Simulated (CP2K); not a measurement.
# The network of 60Al₂O₃–40SiO₂ (mol %) glass

A 60Al₂O₃–40SiO₂ (mol %) glass at 2.88 g/cm³. The cell comes from a melt at 4000 K, run with the pair potential of Pedone and co-workers (2006) and cooled to 300 K at 60 K/ps. After that cell and atoms were relaxed with PBE in CP2K.

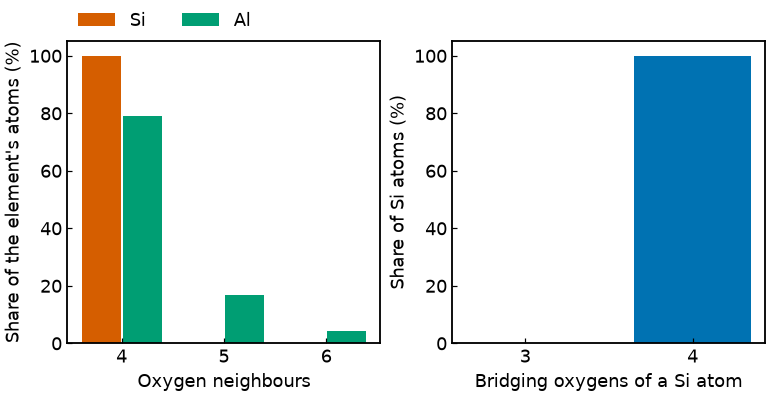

All 8 Si atoms have four oxygen neighbours. Of the 24 Al atoms 19 have four oxygen neighbours, 4 have five and 1 has six. An oxygen bridges where it is bound to two or more Si or Al atoms: all 52 oxygens do. On average a Si atom has 4.00 bridging oxygens. Of the 104 pairs of neighbouring units (each a Si or Al atom with its oxygens), 96 share a corner and 8 an edge.

Values given without a source come from calculations.

Cost of the run (CP2K, relaxation, PBE, Al6Si2O13, 84 atoms, k-mesh 1×1×1, basis DZVP-MOLOPT-SR-GTH): 23 min of wall time on 4 MPI ranks of Arm Neoverse V1, shared host.
